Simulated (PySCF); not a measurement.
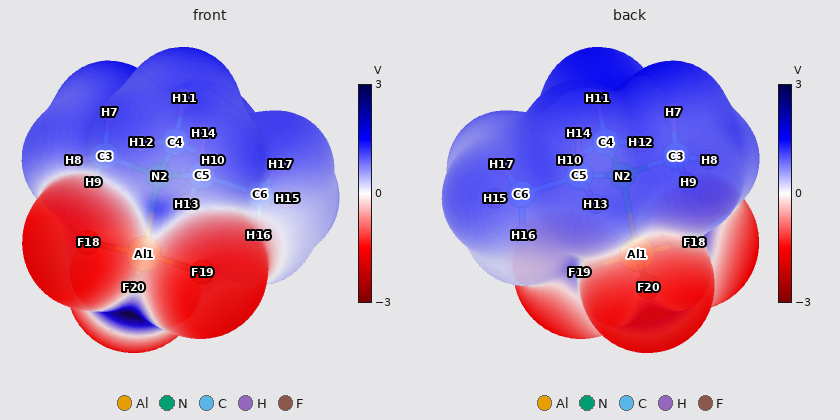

Figure 1: C4H11AlF3N. The electrostatic potential painted on the density surface at 0.002 e/bohr³, seen from the front and from behind; red is negative and blue positive.

Geometry: PBE0-D3(BJ)/def2-SVP.

Computed with PBE0/pcSseg-1 Al:pcSseg-2, SCF density, gas phase, non-relativistic in PySCF 2.14.0.

```yaml
atoms:
  - { symbol: Al, position_ang: [0.4343, -0.0674, -1.8753] }
  - { symbol: N, position_ang: [0.3977, -0.0815, 0.1198] }
  - { symbol: C, position_ang: [1.4690, -1.0112, 0.5231] }
  - { symbol: C, position_ang: [0.7023, 1.2813, 0.5846] }
  - { symbol: C, position_ang: [-0.9051, -0.5854, 0.6282] }
  - { symbol: C, position_ang: [-2.0924, 0.2970, 0.3036] }
  - { symbol: H, position_ang: [1.5609, -1.0433, 1.6214] }
  - { symbol: H, position_ang: [2.4140, -0.6842, 0.0712] }
  - { symbol: H, position_ang: [1.2294, -2.0140, 0.1448] }
  - { symbol: H, position_ang: [-0.0296, 1.9851, 0.1701] }
  - { symbol: H, position_ang: [0.6950, 1.3309, 1.6865] }
  - { symbol: H, position_ang: [1.6958, 1.5616, 0.2099] }
  - { symbol: H, position_ang: [-1.0391, -1.5772, 0.1721] }
  - { symbol: H, position_ang: [-0.8101, -0.7277, 1.7206] }
  - { symbol: H, position_ang: [-3.0142, -0.2301, 0.5875] }
  - { symbol: H, position_ang: [-2.1411, 0.5304, -0.7694] }
  - { symbol: H, position_ang: [-2.0719, 1.2463, 0.8580] }
  - { symbol: F, position_ang: [2.0579, 0.2543, -2.1381] }
  - { symbol: F, position_ang: [-0.6016, 1.1728, -2.3184] }
  - { symbol: F, position_ang: [-0.0886, -1.6234, -2.2009] }
```

### Where is the surface potential most negative and most positive?

The most negative region (about −1.7 V, or −39 kcal/mol for a unit charge) lies over F18, F19 and F20, the most positive (about +2.2 V, or +51 kcal/mol for a unit charge) over Al1.

The PBE0/pcSseg-1 Al:pcSseg-2 NMR shielding run behind this (20 atoms in its input) took 25 s of wall time on 2 threads of Intel Xeon 6975P-C, with a peak memory of 2 GiB. The host was shared with other jobs.
